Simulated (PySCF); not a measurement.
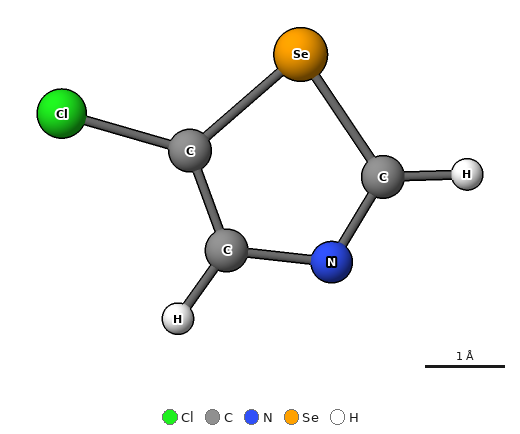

*The input geometry (ball-and-stick view, seen on its broad side).*

# NMR shielding calculation of C$_{3}$H$_{2}$ClNSe

System: C$_{3}$H$_{2}$ClNSe, SMILES Clc1cnc[se]1.
Method: GIAO KT3/pcSseg-1 NMR shielding, non-relativistic, IEF-PCM chloroform (PySCF 2.14.0).

The geometry comes from this level: GFN2-xTB. It belongs to a series of runs on one base structure; here: solvent chloroform; KT3/pcSseg-1. Figures and captions count atoms from 1; the log counts them from 0 in places.

Log:
```
coarse grid: 39256 points
cycle   1  E = -3046.2400001975  dE =  3.103e-02  |g| = 5.884e-01  |ddm| = 3.294e+00
cycle   2  E = -3046.0097076938  dE =  2.303e-01  |g| = 1.011e+00  |ddm| = 1.627e+00
cycle   3  E = -3046.2581285688  dE = -2.484e-01  |g| = 3.227e-01  |ddm| = 1.525e+00
cycle   4  E = -3046.2847712152  dE = -2.664e-02  |g| = 7.450e-02  |ddm| = 3.656e-01
cycle   5  E = -3046.2855373802  dE = -7.662e-04  |g| = 4.964e-02  |ddm| = 1.239e-01
cycle   6  E = -3046.2861595903  dE = -6.222e-04  |g| = 1.424e-02  |ddm| = 5.739e-02
cycle   7  E = -3046.2861970305  dE = -3.744e-05  |g| = 6.961e-03  |ddm| = 1.814e-02
cycle   8  E = -3046.2862097014  dE = -1.267e-05  |g| = 1.222e-03  |ddm| = 7.376e-03
cycle   9  E = -3046.2862101260  dE = -4.245e-07  |g| = 4.657e-04  |ddm| = 2.059e-03
final grid: 80184 points
cycle  10  E = -3046.2862140218  dE =  1.055e-07  |g| = 8.280e-04  |ddm| = 2.015e-03
cycle  11  E = -3046.2862135038  dE =  5.180e-07  |g| = 1.562e-03  |ddm| = 2.400e-03
cycle  12  E = -3046.2862141875  dE = -6.836e-07  |g| = 2.605e-04  |ddm| = 1.665e-03
cycle  13  E = -3046.2862142018  dE = -1.436e-08  |g| = 5.605e-05  |ddm| = 2.846e-04
cycle  14  E = -3046.2862142026  dE = -7.790e-10  |g| = 6.397e-06  |ddm| = 5.520e-05
```

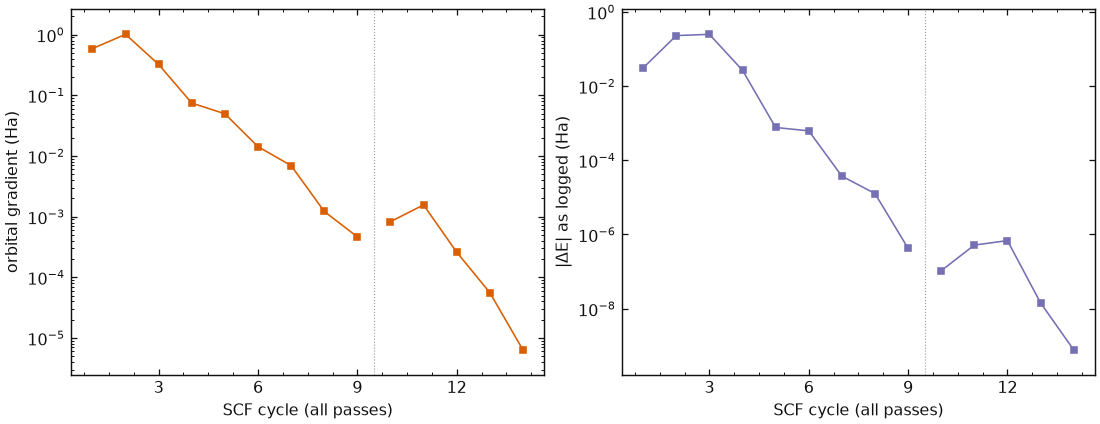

*Convergence of the self-consistent field: orbital gradient and size of the energy change against the SCF cycle. The dotted line marks the change from a coarse to the final integration grid.*

The first 9 cycles use a coarse grid, the final grid takes over at cycle 10, and the field converges after 14 cycles in all.

```
converged SCF energy = -3046.2862142026

GIAO shielding tensors (ppm)
atom      isotropic    diamagn.    paramagn.     s11        s22        s33       span
  0 Cl     759.073    1147.921    -388.848    528.839    798.523    949.858    421.019
  1 C       42.532     257.149    -214.617    -25.493     69.985     83.105    108.598
  2 C       51.281     248.354    -197.073    -11.069     64.001    100.911    111.980
  3 N      -72.805     328.681    -401.486   -334.428    -80.778    196.789    531.217
  4 C       32.130     253.372    -221.242    -34.941     37.993     93.337    128.278
  5 Se    1021.926    3001.577   -1979.652    488.504   1159.742   1417.532    929.028
  6 H       24.076      29.879      -5.803     20.580     22.486     29.162      8.582
  7 H       22.986      29.263      -6.277     19.518     20.779     28.661      9.144
```

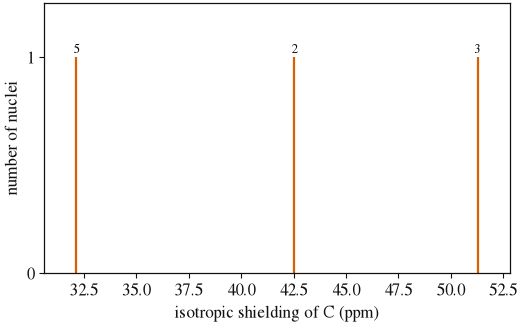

*Isotropic shieldings of the carbon nuclei in this fixed geometry, labelled by atom number; shielding grows to the right, so chemical shift grows to the left.*

The least shielded is C5 (32.1 ppm), the most shielded C3 (51.3 ppm).

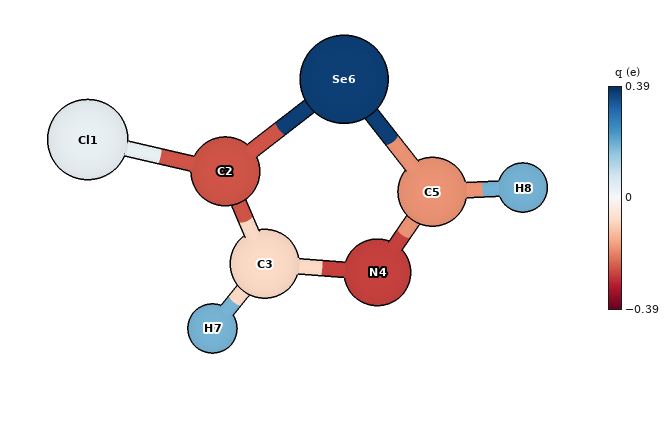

*IAO charges, as the colour of each atom (ball-and-stick view, seen at a tilt; atoms are numbered from 1 in the order of the input).*

By element: Cl +0.03, C −0.24 to −0.08, N −0.27, Se +0.37 and H +0.18 e.

This output came from the following input.

The input:
```
{"job": {"kind": "nmr", "xc": "KT3", "basis": "pcSseg-1", "solvent": "chloroform", "pop": true}, "charge": 0, "multiplicity": 1}
Cl     2.643662     0.850367     0.630541
C      0.998388     0.437709     0.488031
C      0.498636    -0.815774     0.287916
N     -0.842745    -0.916747     0.205250
C     -1.466770     0.189493     0.327205
Se    -0.378580     1.710001     0.594280
H      1.094994    -1.705863     0.194643
H     -2.538528     0.260225     0.282403
```

The first line tells a small driver script what to run in PySCF; the rest is the geometry in Å.

Launched with:
```bash
OMP_NUM_THREADS=1 python <driver script> task.json out
```

Key numbers:

```json
{"quantity": "outcome", "value": "converged"}
{"quantity": "total energy", "value": "−3046.286214 hartree"}
{"quantity": "HOMO", "value": "−6.09 eV"}
{"quantity": "LUMO", "value": "−2.05 eV"}
{"quantity": "dipole moment", "value": "1.58 D"}
{"quantity": "isotropic shielding, Cl", "value": "759.1 ppm"}
{"quantity": "isotropic shielding, C", "value": "32.1 to 51.3 ppm"}
{"quantity": "isotropic shielding, N", "value": "−72.8 ppm"}
{"quantity": "isotropic shielding, Se", "value": "1021.9 ppm"}
{"quantity": "isotropic shielding, H", "value": "23.0 to 24.1 ppm"}
{"quantity": "hardware", "value": "1 CPU thread, shared host"}
{"quantity": "wall time", "value": "18 s"}
{"quantity": "peak memory", "value": "0.75 GiB"}
```

Remarks:

Settings chosen away from the usual ones: solvent chloroform; KT3/pcSseg-1. Spin–orbit coupling is left out, which matters for the heavy atoms.

Hardware: one thread of Intel Xeon Platinum 8259CL. The machine was shared with other jobs.
